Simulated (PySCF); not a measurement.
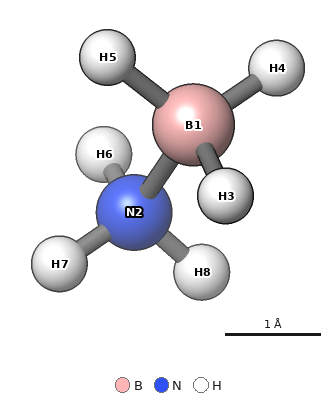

**Figure 1.** The structure as given in the input (ball-and-stick view, seen at an oblique angle; atoms are numbered from 1 in the order of the input). Bond lengths as drawn: B–H 1.16 to 1.21 Å, B–N 1.63 Å and H–N 1.01 to 1.02 Å.

# Geometry relaxation, with input and output: BNH6

The run: geometry relaxation of BNH6, SMILES [BH3-][NH3+]. Method and program: PBE0-D3(BJ)/def2-SVP geometry optimisation, gas phase (PySCF 2.14.0).

### Log
```
step   0  E = -83.04138452  max force = 0.020179
step   1  E = -83.04372262  max force = 0.004788
step   2  E = -83.04380840  max force = 0.001670
step   3  E = -83.04381894  max force = 0.000457
step   4  E = -83.04381956  max force = 0.000130
optimisation converged
```

### Trajectory as extended XYZ (Å, eV, eV/Å), 5 frames, from step=0 to step=4
```
8
Properties=species:S:1:pos:R:3:forces:R:3 step=0 energy=-2259.67117
B    -0.8062    0.0140    0.0568    0.2693   0.8911  -0.8752
N     0.8204   -0.0420   -0.0613   -0.5948   0.3324  -0.0273
H    -1.2539   -0.2504   -1.0371    0.0032  -0.2013  -0.2937
H    -1.0943   -0.7479    0.8879   -0.3569  -1.0128   1.0376
H    -1.0753    1.1563    0.3495   -0.0066   0.3565   0.1693
H     1.2171    0.2086    0.8392    0.2443  -0.0327   0.0769
H     1.1425    0.6177   -0.7658    0.1376   0.0162  -0.0304
H     1.1048   -0.9753   -0.3217    0.3039  -0.3494  -0.0572
8
Properties=species:S:1:pos:R:3:forces:R:3 step=1 energy=-2259.73479
B    -0.7880   -0.0232    0.1371   -0.1471  -0.1958   0.2462
N     0.8307   -0.0955    0.0053    0.2217  -0.0690  -0.0045
H    -1.2275   -0.3332   -0.9596   -0.0069  -0.0286  -0.0614
H    -1.0824   -0.8314    1.0250    0.0501   0.1389  -0.1712
H    -1.0442    1.1310    0.4451    0.0052   0.0662   0.0135
H     1.2881    0.1495    0.8861   -0.0497   0.0059  -0.0520
H     1.1707    0.5511   -0.7085   -0.0001  -0.0205   0.0187
H     1.1502   -1.0335   -0.2506   -0.0733   0.1030   0.0106
8
Properties=species:S:1:pos:R:3:forces:R:3 step=2 energy=-2259.73713
B    -0.7903   -0.0248    0.1400   -0.0786  -0.0423   0.0703
N     0.8330   -0.0955    0.0055    0.0859   0.0000  -0.0074
H    -1.2272   -0.3370   -0.9602    0.0060  -0.0032  -0.0092
H    -1.0826   -0.8286    1.0209    0.0192   0.0338  -0.0476
H    -1.0442    1.1329    0.4479    0.0071   0.0080  -0.0052
H     1.2885    0.1503    0.8853   -0.0123   0.0049  -0.0004
H     1.1734    0.5498   -0.7084   -0.0067  -0.0029   0.0022
H     1.1469   -1.0324   -0.2511   -0.0206   0.0016  -0.0027
8
Properties=species:S:1:pos:R:3:forces:R:3 step=3 energy=-2259.73741
B    -0.7920   -0.0249    0.1416   -0.0201   0.0108  -0.0027
N     0.8345   -0.0956    0.0057    0.0235   0.0052  -0.0013
H    -1.2262   -0.3379   -0.9601    0.0026   0.0025   0.0020
H    -1.0821   -0.8276    1.0192    0.0007  -0.0083   0.0059
H    -1.0440    1.1340    0.4481    0.0022  -0.0035  -0.0052
H     1.2890    0.1508    0.8856   -0.0012  -0.0013   0.0010
H     1.1740    0.5492   -0.7088   -0.0045  -0.0009  -0.0004
H     1.1443   -1.0333   -0.2512   -0.0032  -0.0045   0.0007
8
Properties=species:S:1:pos:R:3:forces:R:3 step=4 energy=-2259.73743
B    -0.7925   -0.0245    0.1418   -0.0054   0.0065  -0.0040
N     0.8349   -0.0957    0.0058    0.0067   0.0020   0.0000
H    -1.2260   -0.3375   -0.9601    0.0009   0.0012   0.0010
H    -1.0822   -0.8275    1.0194   -0.0004  -0.0051   0.0047
H    -1.0438    1.1346    0.4475    0.0008  -0.0013  -0.0022
H     1.2895    0.1506    0.8856    0.0001  -0.0009   0.0004
H     1.1741    0.5487   -0.7091   -0.0017  -0.0006  -0.0007
H     1.1436   -1.0339   -0.2509   -0.0009  -0.0018   0.0008
```

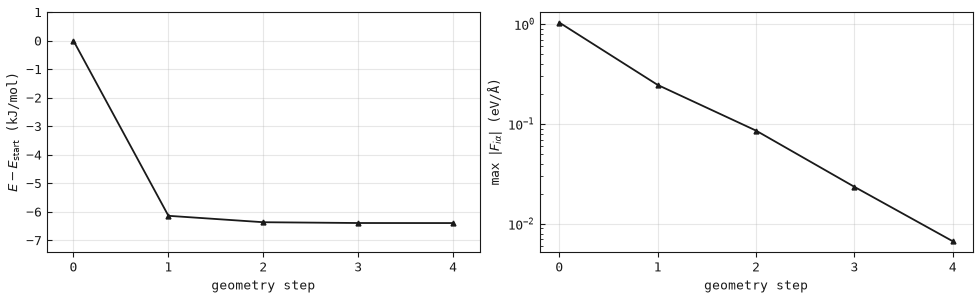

**Figure 2.** Progress of the relaxation, step by step (steps are counted from 0).

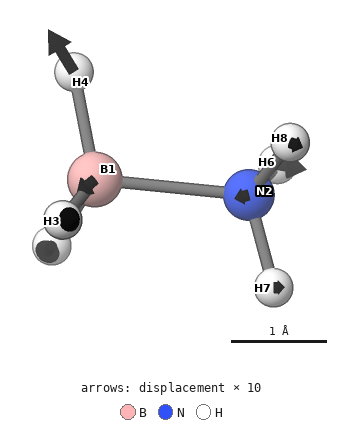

**Figure 3.** The starting structure with the displacements as black arrows, magnified 10 times (ball-and-stick view, seen at a tilt). The two geometries are laid on each other by the best rigid fit. After 4 geometry steps the energy has fallen by 6.39 kJ/mol. Largest force component: 1 eV/Å at the start, 0.0067 eV/Å at the end. The atom that moves furthest after the best rigid fit is H4 (0.053 Å). By element the largest moves are H 0.053 Å, B 0.026 Å, N 0.016 Å. Among the contacts that change: B1–H4 1.164 → 1.224 Å, B1–H3 1.211 → 1.225 Å, N2–H8 1.010 → 1.020 Å, N2–H6 1.015 → 1.020 Å. Among the angles that change: H3–B1–H5 110.0° → 113.2°, B1–N2–H6 108.5° → 111.2°, H6–N2–H8 110.3° → 107.7°. (Atoms are counted from 1 in the order of the input.)

The run was set up as follows.

### The input
```
{"job": {"xc": "PBE0", "basis": "def2-SVP", "d3": "d3bj", "grid": 1, "shake": 0.01, "kind": "geom"}, "charge": 0, "multiplicity": 1}
B     -0.806190     0.013960     0.056820
N      0.820390    -0.041970    -0.061300
H     -1.253930    -0.250420    -1.037130
H     -1.094300    -0.747920     0.887910
H     -1.075320     1.156290     0.349520
H      1.217100     0.208560     0.839240
H      1.142530     0.617680    -0.765800
H      1.104840    -0.975310    -0.321740
```

The first line tells a small driver script what to run in PySCF; the rest is the geometry in Å.

Command:
```bash
OMP_NUM_THREADS=1 python <driver script> task.json out
```

### Summary

```json
{"quantity": "outcome", "value": "converged"}
{"quantity": "total energy", "value": "−83.043820 hartree"}
{"quantity": "dipole moment", "value": "5.74 D"}
{"quantity": "point group", "value": "C3v"}
{"quantity": "hardware", "value": "1 CPU thread, shared host"}
{"quantity": "wall time", "value": "3.7 s"}
{"quantity": "peak memory", "value": "0.28 GiB"}
```

Hardware: one thread of Arm Neoverse V1. The machine was shared with other jobs.
